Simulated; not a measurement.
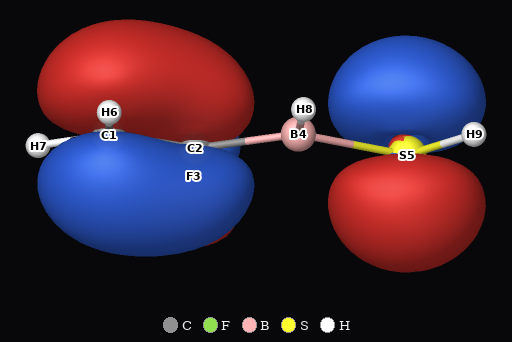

Figure 1: C2H4BFS (SMILES C=C(F)BS). The HOMO at ±0.1 Å⁻³ᐟ² (red and blue are the two phases), seen from one side.

Geometry: PBE0-D4/def2-TZVP.

Theory: RKS PBE0-D4/def2-TZVPP.

```
atom    x (Å)    y (Å)    z (Å)
   C   0.6399   0.2815   1.5764
   C  -0.0372  -0.3491   0.6204
   F  -0.6855  -1.4916   0.9405
   B  -0.1357   0.1354  -0.8410
   S  -1.0807  -0.8219  -1.9990
   H   1.1628   1.1962   1.3338
   H   0.6837  -0.0937   2.5925
   H   0.4186   1.1363  -1.1697
   H  -0.8773  -0.0395  -3.0710
```

> Where does this orbital lie, and at what energy?

Its weight (Hirshfeld) is mainly on C1 (about 30 %), S5 (about 30 %), C2 (about 20 %) and F3 (about 10 %); it changes sign across the molecular plane (π type); π-bonding across C1–C2; π-antibonding (a node) across C2–F3. Its energy is −7.75 eV.

The PBE0-D4/def2-TZVPP single point behind this (9 atoms in its input) needed 4.3 s of wall time on 2 threads of Arm Neoverse V1. The host was shared with other jobs. The program was a development build.
